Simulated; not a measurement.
**SiNH$_{6}$OF: geometry relaxation**

- system: SiNH$_{6}$OF
- method: RKS PBE/def2-SVP

The input holds or restrains some coordinates. It belongs to a series of runs on one base structure; here: pulled along the bonds that form and break, towards end B.

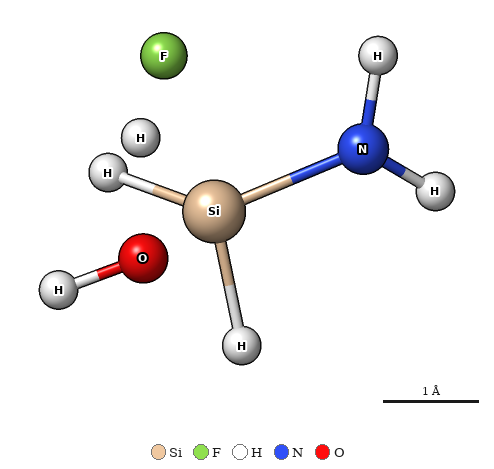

Figure 1. The input geometry (ball-and-stick view, seen at a tilt). Bond lengths as drawn: H–N 1.00 Å, H–O 0.95 Å, H–Si 1.46 to 1.47 Å and N–Si 1.70 Å.

## Results in brief

- outcome: converged under the restraints of the input
- total energy: −14212.6956 eV
- mean-field energy: −14212.6956 eV
- largest force (length of the vector) at the end, held atoms and coordinates included: 1.436 eV/Å
- hardware: 2 threads of Intel Xeon @ 2.50GHz (Skylake/Cascade Lake), 16 GiB of memory available, shared host
- wall time: 18 s (CPU time 33 s)
- peak memory: 0.17 GiB

## Input
```yaml
crystal:
  periodic: [false, false, false]
  atoms:
    - { symbol: Si, position_ang: [-0.592, -0.0294, -0.0241] }
    - { symbol: F, position_ang: [1.0062, -1.1208, -0.5418] }
    - { symbol: H, position_ang: [-1.28, -1.0113, -0.851] }
    - { symbol: H, position_ang: [-1.4665, 1.1387, 0.1252] }
    - { symbol: "N", position_ang: [-0.0114, -0.2156, 1.5657] }
    - { symbol: H, position_ang: [1.2567, -0.0743, -1.0796] }
    - { symbol: O, position_ang: [0.6867, 1.0503, -1.2363] }
    - { symbol: H, position_ang: [0.5967, -0.9738, 1.8207] }
    - { symbol: H, position_ang: [-0.5373, 0.1341, 2.3458] }
    - { symbol: H, position_ang: [0.3408, 1.102, -2.1245] }
basis:
  gaussian: { orbitals: def2-SVP }
hamiltonian:
  xc: pbe
relax:
  f_tol: 0.15
  max_steps: 25
  restrain:
    - { distance: [0, 6], at: 1.77, k: 30.0 }
    - { distance: [5, 1], at: 0.88, k: 30.0 }
    - { distance: [0, 1], at: 2.98, k: 30.0 }
    - { distance: [5, 6], at: 2.27, k: 30.0 }
output:
  orbitals: {}
```

Command:
```bash
dft run input.yaml --threads 2 --pin off --max-ram 3072MiB --backend cpu --events-out ev --progress --plain --runs-dir out
```

## Output
```
The last accepted step is kept in [file] (removed where the run ends without a failure and the disk answers)
Engine: dft, x86_64-unknown-linux-gnu
Functional definition: PBE
  parameter kappa = 0.804
  parameter beta = 0.06672455060314922
  exchange = pbe_x(kappa = kappa, mu = beta*pi^2/3)
  correlation = pbe_c(beta = beta)
1007 factors; their error is unknown
mean field evaluation 1: about -14200.6773 eV, gradient 7.8e1 eV
mean field evaluation 2: about -14161.3294 eV, gradient 1.5e2 eV
mean field evaluation 4: about -14211.7071 eV, gradient 1.5e1 eV
mean field evaluation 8: about -14212.0809 eV, gradient 3.0e-1 eV
mean field evaluation 16: about -14212.0242 eV, gradient 2.5e-4 eV
mean field -14212.02417003 eV, -522.2822549927 hartree, gradient 4.6e-5 eV, S^2 0.000000; 0 other end points of the search recorded, 0 dependent functions left out
the calculation of the forces begins
reference -14212.02420311 eV, -522.2822562081 hartree; 22, 22 occupied and 68, 68 virtual orbitals, 1007 factors
relax step   1: F+E_penalty+E_count = -14212.02417003 eV  Δ(F+E_penalty+E_count) = +0.000e0 eV  max|allowed force component| = 2.045e0 eV/Å  E_restraint = 32.17555731 eV  max|allowed force component, restraints' pulls added| = 3.429e1 eV/Å  Δτ_max = 0.0000 Å  (26 SCF iters, accepted)
  distance Si 0 - O 6 = 2.0665 Å
  distance H 5 - F 1 = 1.2030 Å
  distance Si 0 - F 1 = 2.0033 Å
  distance H 5 - O 6 = 1.2705 Å
these checks for a lower state are left out or cut short: starts, cluster_reference, orbital_swaps, neighbouring_geometries, increment
1007 factors; their error is unknown
mean field -14211.91844284 eV, -522.2783695899 hartree, gradient 2.0e-5 eV, S^2 0.000000; 0 other end points of the search recorded, 0 dependent functions left out
[... from here on the field's lines of each further geometry are left out, up to the last ...]
relax step   2: F+E_penalty+E_count = -14211.91844284 eV  Δ(F+E_penalty+E_count) = +1.057e-1 eV  max|allowed force component| = 2.801e0 eV/Å  E_restraint = 15.34035393 eV  max|allowed force component, restraints' pulls added| = 2.400e1 eV/Å  Δτ_max = 0.1949 Å  (34 SCF iters, accepted)
relax step   3: F+E_penalty+E_count = -14211.78040073 eV  Δ(F+E_penalty+E_count) = +1.380e-1 eV  max|allowed force component| = 4.263e0 eV/Å  E_restraint = 4.83824211 eV  max|allowed force component, restraints' pulls added| = 9.892e0 eV/Å  Δτ_max = 0.1947 Å  (35 SCF iters, accepted)
relax step   4: F+E_penalty+E_count = -14212.01215712 eV  Δ(F+E_penalty+E_count) = -2.318e-1 eV  max|allowed force component| = 3.021e0 eV/Å  E_restraint = 0.56627279 eV  max|allowed force component, restraints' pulls added| = 4.550e0 eV/Å  Δτ_max = 0.1930 Å  (28 SCF iters, accepted)
relax step   5: F+E_penalty+E_count = -14212.51037179 eV  Δ(F+E_penalty+E_count) = -4.982e-1 eV  max|allowed force component| = 1.390e0 eV/Å  E_restraint = 0.03309834 eV  max|allowed force component, restraints' pulls added| = 7.559e-1 eV/Å  Δτ_max = 0.1948 Å  (28 SCF iters, accepted)
relax step   6: F+E_penalty+E_count = -14212.63918571 eV  Δ(F+E_penalty+E_count) = -1.288e-1 eV  max|allowed force component| = 6.667e-1 eV/Å  E_restraint = 0.08344464 eV  max|allowed force component, restraints' pulls added| = 2.495e0 eV/Å  Δτ_max = 0.1949 Å  (34 SCF iters, accepted)
relax step   7: F+E_penalty+E_count = -14212.67563928 eV  Δ(F+E_penalty+E_count) = -3.645e-2 eV  max|allowed force component| = 7.604e-1 eV/Å  E_restraint = 0.05840901 eV  max|allowed force component, restraints' pulls added| = 1.150e0 eV/Å  Δτ_max = 0.1927 Å  (27 SCF iters, accepted)
relax step   8: F+E_penalty+E_count = -14212.68106546 eV  Δ(F+E_penalty+E_count) = -5.426e-3 eV  max|allowed force component| = 7.297e-1 eV/Å  E_restraint = 0.06118332 eV  max|allowed force component, restraints' pulls added| = 1.274e0 eV/Å  Δτ_max = 0.1959 Å  (27 SCF iters, accepted)
relax step   9: F+E_penalty+E_count = -14212.60326189 eV  Δ(F+E_penalty+E_count) = +7.780e-2 eV  max|allowed force component| = 1.455e0 eV/Å  E_restraint = 0.03522244 eV  max|allowed force component, restraints' pulls added| = 7.055e-1 eV/Å  Δτ_max = 0.1932 Å  (27 SCF iters, rejected (line search))
relax step  10: F+E_penalty+E_count = -14212.69016313 eV  Δ(F+E_penalty+E_count) = -9.098e-3 eV  max|allowed force component| = 1.356e0 eV/Å  E_restraint = 0.04175171 eV  max|allowed force component, restraints' pulls added| = 2.464e-1 eV/Å  Δτ_max = 0.0966 Å  (28 SCF iters, accepted)
the calculation of the forces begins
reference -14212.69559565 eV, -522.3069294289 hartree; 22, 22 occupied and 68, 68 virtual orbitals, 1007 factors
relax step  11: F+E_penalty+E_count = -14212.69556160 eV  Δ(F+E_penalty+E_count) = -5.398e-3 eV  max|allowed force component| = 1.414e0 eV/Å  E_restraint = 0.03619432 eV  max|allowed force component, restraints' pulls added| = 1.398e-1 eV/Å  Δτ_max = 0.0814 Å  (27 SCF iters, accepted)
  distance Si 0 - O 6 = 1.7451 Å
  distance H 5 - F 1 = 0.9200 Å
  distance Si 0 - F 1 = 2.9873 Å
  distance H 5 - O 6 = 2.2585 Å
1007 factors; their error is unknown
mean field evaluation 96: about -14211.9627 eV, gradient 1.8e1 eV
```

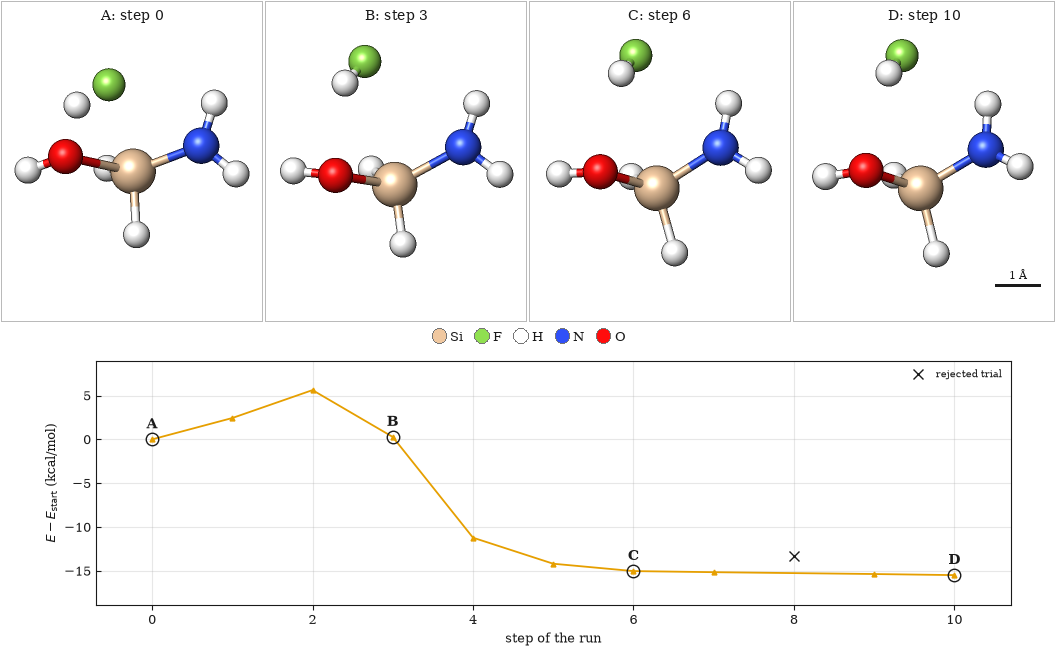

Figure 2. Frames of the restrained relaxation (ball-and-stick view, seen on its broad side) above the curves, on which the letters mark them (the first geometry is step 0 here and step 1 in the log).

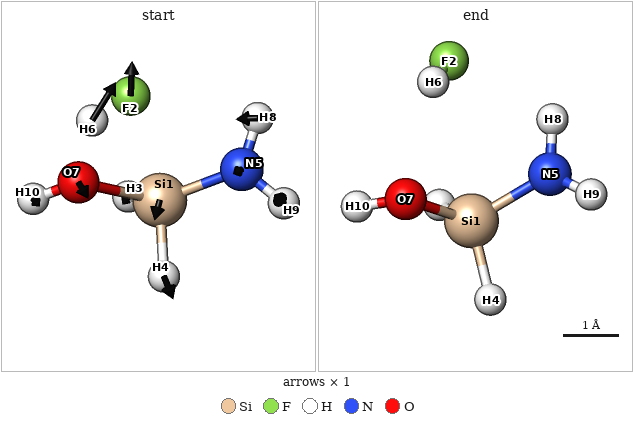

Figure 3. Before (left) and after (right) the restrained relaxation, at one scale (ball-and-stick view, seen on its broad side). The black arrows give the displacements, at true length. After 10 geometry steps the energy has fallen by 15.5 kcal/mol. Largest force component: 2 eV/Å at the start, 1.4 eV/Å at the end. The line search rejected the trial step at point 8 (counted from 0) and went back. The atom that moves furthest after the best rigid fit is H6 (0.84 Å). By element the largest moves are H 0.84 Å, F 0.65 Å, Si 0.40 Å, O 0.38 Å, N 0.23 Å. Among the contacts that change: Si1–O7 2.066 → 1.745 Å, F2–H6 1.203 → 0.920 Å, Si1–H3 1.456 → 1.503 Å, Si1–H4 1.467 → 1.504 Å. New bonds form: F2–H6 (1.20 → 0.92 Å). Among the angles that change: H4–Si1–O7 90.7° → 109.2°, H3–Si1–N5 128.1° → 112.8°, H4–Si1–N5 101.3° → 106.1°. (Atoms are counted from 1 in the order of the input.)

```
mean field -14212.69556160 eV, -522.3069281777 hartree, gradient 2.4e-5 eV, S^2 0.000000; 1 other end points of the search recorded, 0 dependent functions left out
the calculation of the forces begins
reference -14212.69559565 eV, -522.3069294289 hartree; 22, 22 occupied and 68, 68 virtual orbitals, 1007 factors
Total energy: -14212.69559565 eV, -522.3069294289 hartree
Atom 0 at    -0.818757     0.304297    -0.092137 Å, force     0.386701     0.435003    -0.451499 eV/Å
Atom 1 at     1.537882    -1.478178    -0.531658 Å, force    -0.086529    -1.274911     0.142380 eV/Å
Atom 2 at    -1.364479    -0.813175    -0.937072 Å, force    -0.014623     0.027375     0.017589 eV/Å
Atom 3 at    -1.909178     1.265015     0.295262 Å, force     0.019943    -0.008400     0.003031 eV/Å
Atom 4 at    -0.130228    -0.249561     1.377063 Å, force    -0.020409    -0.019372     0.130422 eV/Å
Atom 5 at     1.753535    -0.593824    -0.665433 Å, force     0.035632     1.414101    -0.248810 eV/Å
Atom 6 at     0.365187     1.142831    -1.061854 Å, force    -0.265785    -0.607310     0.616496 eV/Å
Atom 7 at     0.576646    -0.986197     1.386418 Å, force     0.012395    -0.015907    -0.078219 eV/Å
Atom 8 at    -0.160144     0.292684     2.239349 Å, force    -0.034025     0.054764    -0.007524 eV/Å
Atom 9 at     0.149436     1.116008    -2.009838 Å, force    -0.033298    -0.005343    -0.123865 eV/Å
Dipole moment:     0.087339     0.159493    -0.019856 e Å
```

## Trajectory as extended XYZ (Å, eV, eV/Å), 11 frames, from step=1 to step=11
```
10
Properties=species:S:1:pos:R:3:forces:R:3 step=1 energy=-14212.02417
Si   -0.5920   -0.0294   -0.0241    1.8034   0.7455  -0.9519
F     1.0062   -1.1208   -0.5418    0.4243   0.3653  -0.1884
H    -1.2800   -1.0113   -0.8510   -0.6087  -0.4879  -0.4102
H    -1.4665    1.1387    0.1252   -0.6389   0.5353   0.1551
N    -0.0114   -0.2156    1.5657   -0.1300   0.0438  -0.2183
H     1.2567   -0.0743   -1.0796   -0.8774   0.6840  -0.0259
O     0.6867    1.0503   -1.2363    0.3628  -1.7945   2.0447
H     0.5967   -0.9738    1.8207    0.4942  -0.5766   0.1008
H    -0.5373    0.1341    2.3458   -0.3834   0.4605   0.5979
H     0.3408    1.1020   -2.1245   -0.4462   0.0247  -1.1036
10
Properties=species:S:1:pos:R:3:forces:R:3 step=2 energy=-14211.91844
Si   -0.6535    0.0783   -0.0255    2.8009  -0.4513  -1.4817
F     1.1718   -1.2026   -0.6038    0.5152   1.4711  -0.7557
H    -1.2841   -1.0037   -0.8507   -0.0348   0.0682   0.0300
H    -1.4934    1.1700    0.1311   -1.8907   1.7515   0.5716
N    -0.0219   -0.2079    1.5580   -0.0072  -0.1394  -0.6902
H     1.3252   -0.2403   -1.0441   -0.6271  -0.7734   0.7204
O     0.5665    1.1342   -1.1949   -0.2150  -2.1253   1.7418
H     0.5972   -0.9754    1.8118    0.0881  -0.1176  -0.2129
H    -0.5384    0.1380    2.3527   -0.2474   0.3875   0.4062
H     0.3306    1.1093   -2.1344   -0.3820  -0.0713  -0.3296
10
Properties=species:S:1:pos:R:3:forces:R:3 step=3 energy=-14211.78040
Si   -0.7125    0.1876   -0.0340    4.2627  -2.5058  -1.6620
F     1.3151   -1.2667   -0.6622    0.1092  -1.2775   0.3714
H    -1.2786   -0.9966   -0.8461    0.1833   0.6234   0.3000
H    -1.5334    1.2078    0.1438   -3.2654   3.1021   1.0736
N    -0.0274   -0.2053    1.5433   -0.3988   0.2329  -0.8725
H     1.4128   -0.4128   -1.0220    0.0277   1.5883  -0.3816
O     0.4392    1.2149   -1.1503   -0.5514  -2.0015   0.6868
H     0.5964   -0.9753    1.8049   -0.1248   0.0801  -0.4530
H    -0.5383    0.1413    2.3531   -0.0163   0.2362   0.1134
H     0.3266    1.1050   -2.1304   -0.2261  -0.0782   0.8240
10
Properties=species:S:1:pos:R:3:forces:R:3 step=4 energy=-14212.01216
Si   -0.7384    0.2613   -0.0527    3.0205  -1.8702  -0.8531
F     1.4656   -1.3776   -0.7100   -0.0716  -2.4188   0.8188
H    -1.2695   -0.9687   -0.8345    0.2020   0.7339   0.2316
H    -1.6256    1.2773    0.1809   -2.3500   1.7624   0.9868
N    -0.0383   -0.1964    1.5191   -0.5506   0.4498  -0.7330
H     1.5170   -0.5351   -1.0243    0.1195   2.7114  -0.7872
O     0.3212    1.2622   -1.1132   -0.0667  -1.6432   0.0455
H     0.5873   -0.9679    1.7840   -0.1942   0.1506  -0.5764
H    -0.5373    0.1502    2.3449    0.1207   0.1518  -0.1329
H     0.3178    1.0946   -2.0942   -0.2295  -0.0277   0.9998
10
Properties=species:S:1:pos:R:3:forces:R:3 step=5 energy=-14212.51037
Si   -0.7643    0.3012   -0.0586    1.1948  -0.1899  -0.1923
F     1.5414   -1.4586   -0.7411   -0.1198  -1.1406   0.2937
H    -1.2698   -0.8826   -0.8440   -0.0672   0.1796  -0.0605
H    -1.7861    1.2965    0.2895   -0.5735   0.1812   0.2924
N    -0.0558   -0.1700    1.4727   -0.3926   0.3680  -0.2091
H     1.6837   -0.5853   -0.9917    0.0372   1.3896  -0.2084
O     0.3158    1.2116   -1.0859    0.0895  -0.8750   0.2206
H     0.5597   -0.9589    1.6936   -0.1030   0.0970  -0.4325
H    -0.5060    0.1939    2.3201    0.1630   0.0454  -0.1834
H     0.2813    1.0521   -2.0545   -0.2284  -0.0554   0.4794
10
Properties=species:S:1:pos:R:3:forces:R:3 step=6 energy=-14212.63919
Si   -0.7733    0.3051   -0.0693    0.4863   0.3222  -0.4050
F     1.5211   -1.4889   -0.7575    0.1907   0.3114   0.0420
H    -1.3126   -0.8392   -0.8785   -0.0689   0.0437  -0.0524
H    -1.8523    1.2713    0.3352   -0.0262  -0.0683   0.0117
N    -0.0515   -0.1638    1.4280   -0.1646   0.2047   0.1709
H     1.7697   -0.5764   -0.8171   -0.3221  -0.0749  -0.0010
O     0.3461    1.1703   -1.0843   -0.0937  -0.6667   0.2991
H     0.5613   -0.9633    1.6010   -0.0474   0.0398  -0.2638
H    -0.4342    0.2327    2.2934    0.1633  -0.0535  -0.1951
H     0.2257    1.0520   -2.0508   -0.1174  -0.0585   0.3936
10
Properties=species:S:1:pos:R:3:forces:R:3 step=7 energy=-14212.67564
Si   -0.8005    0.3202   -0.0860    0.5751   0.1623  -0.3850
F     1.5621   -1.4565   -0.5720    0.0270  -0.6076   0.0293
H    -1.3837   -0.7959   -0.9086   -0.0471   0.0432  -0.0296
H    -1.8612    1.2902    0.3517    0.0050  -0.0187   0.0204
N    -0.0350   -0.1986    1.3694   -0.2697   0.2903   0.3947
H     1.7707   -0.5634   -0.7339   -0.1321   0.7604  -0.0802
O     0.3374    1.1513   -1.1044   -0.1622  -0.5817   0.2609
H     0.5639   -1.0186    1.4906   -0.0570   0.1067  -0.2603
H    -0.3329    0.2199    2.2597    0.1414  -0.1294  -0.2653
H     0.1790    1.0513   -2.0664   -0.0803  -0.0256   0.3152
10
Properties=species:S:1:pos:R:3:forces:R:3 step=8 energy=-14212.68107
Si   -0.8132    0.3230   -0.1030    0.5583   0.1722  -0.5276
F     1.5576   -1.4628   -0.5374    0.0797  -0.6106  -0.0474
H    -1.4256   -0.7731   -0.9387    0.0081   0.0648   0.0371
H    -1.8649    1.2864    0.3579   -0.0206   0.0370   0.0486
N    -0.0165   -0.2136    1.3262   -0.2083   0.2791   0.5998
H     1.7391   -0.5485   -0.5411   -0.1044   0.7297  -0.1136
O     0.3335    1.1454   -1.1199   -0.3289  -0.5658   0.2412
H     0.6002   -1.0280    1.4025   -0.1546   0.1415  -0.1747
H    -0.2562    0.2167    2.2328    0.1568  -0.2276  -0.4156
H     0.1459    1.0545   -2.0791    0.0138  -0.0202   0.3522
10
Properties=species:S:1:pos:R:3:forces:R:3 step=9 energy=-14212.60326 accepted=F
Si   -0.8288    0.2879   -0.1019    0.2623   1.1155  -0.1104
F     1.5991   -1.3589   -0.6350   -0.2470  -1.4550  -0.0038
H    -1.5176   -0.7688   -0.9145    0.1340  -0.0820  -0.0488
H    -1.8269    1.3093    0.3712   -0.1067   0.0478  -0.1981
N    -0.1315   -0.2191    1.3699    0.0255  -0.5124  -0.5609
H     1.9223   -0.5015   -0.5808    0.0892   1.4205  -0.0371
O     0.3785    1.0700   -1.0839   -0.5080  -0.4962   0.7820
H     0.4739   -1.0315    1.3398    0.3367  -0.2110   0.3094
H    -0.2136    0.2666    2.2482   -0.0295   0.1690   0.4155
H     0.1447    0.9457   -2.0130    0.0437   0.0038  -0.5477
10
Properties=species:S:1:pos:R:3:forces:R:3 step=10 energy=-14212.69016
Si   -0.8026    0.3154   -0.0924    0.1056   0.6087  -0.3760
F     1.5759   -1.4524   -0.4721   -0.0093  -1.2133   0.0942
H    -1.3964   -0.7724   -0.9411    0.0534  -0.0570   0.0008
H    -1.8759    1.2839    0.3117   -0.0178   0.0237   0.0435
N    -0.0991   -0.2428    1.3670   -0.0244  -0.0331   0.0057
H     1.7263   -0.5575   -0.6344   -0.0037   1.3561  -0.2605
O     0.3426    1.1613   -1.0978   -0.1613  -0.7063   0.5016
H     0.5682   -1.0154    1.3391    0.0447   0.0330   0.0996
H    -0.1789    0.2367    2.2647    0.0116  -0.0250  -0.1192
H     0.1398    1.0431   -2.0446    0.0013   0.0134   0.0103
10
Properties=species:S:1:pos:R:3:forces:R:3 step=11 energy=-14212.69556
Si   -0.8188    0.3043   -0.0921    0.3867   0.4350  -0.4515
F     1.5379   -1.4782   -0.5317   -0.0865  -1.2749   0.1424
H    -1.3645   -0.8132   -0.9371   -0.0146   0.0274   0.0176
H    -1.9092    1.2650    0.2953    0.0199  -0.0084   0.0030
N    -0.1302   -0.2496    1.3771   -0.0204  -0.0194   0.1304
H     1.7535   -0.5938   -0.6654    0.0356   1.4141  -0.2488
O     0.3652    1.1428   -1.0619   -0.2658  -0.6073   0.6165
H     0.5766   -0.9862    1.3864    0.0124  -0.0159  -0.0782
H    -0.1601    0.2927    2.2393   -0.0340   0.0548  -0.0075
H     0.1494    1.1160   -2.0098   -0.0333  -0.0053  -0.1239
```

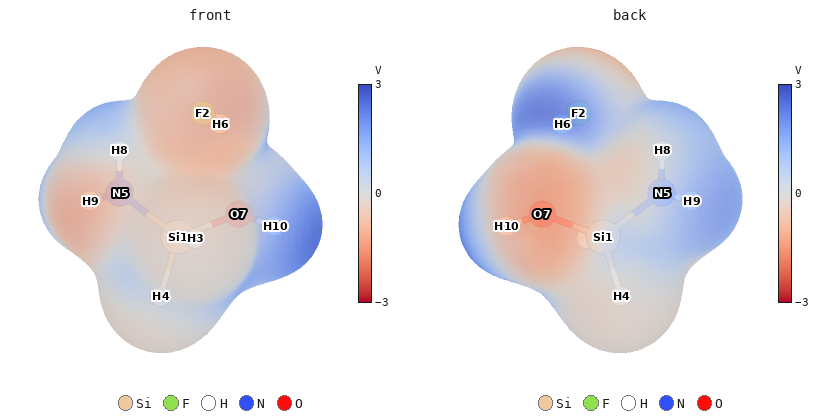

Figure 4. The electrostatic potential painted on the density surface at 0.002 e/bohr³, seen face on and from behind; the colour scale runs from red (negative) to blue (positive).

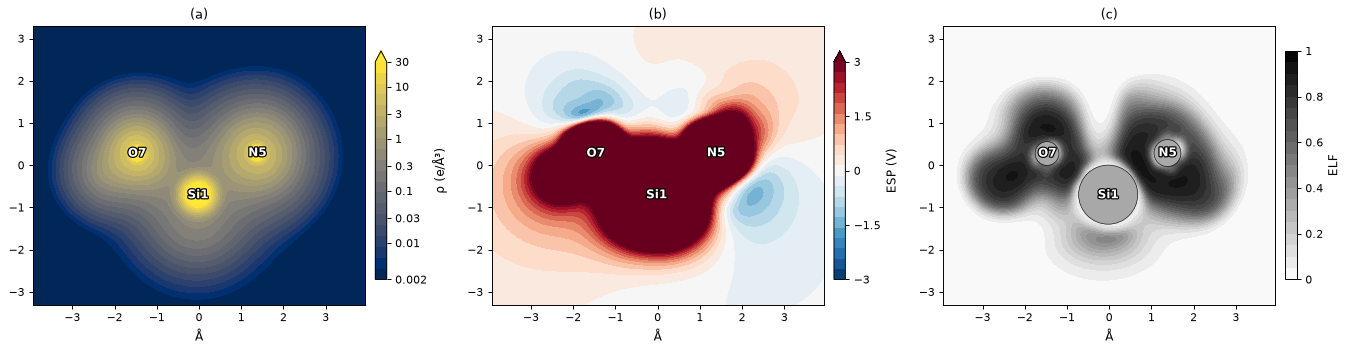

Figure 5. (a) electron density; (b) electrostatic potential; (c) electron localisation function on the plane of atoms N5, Si1 and O7. Grey discs, where drawn, cover atomic cores. Atoms in the plane: Si, N and O.
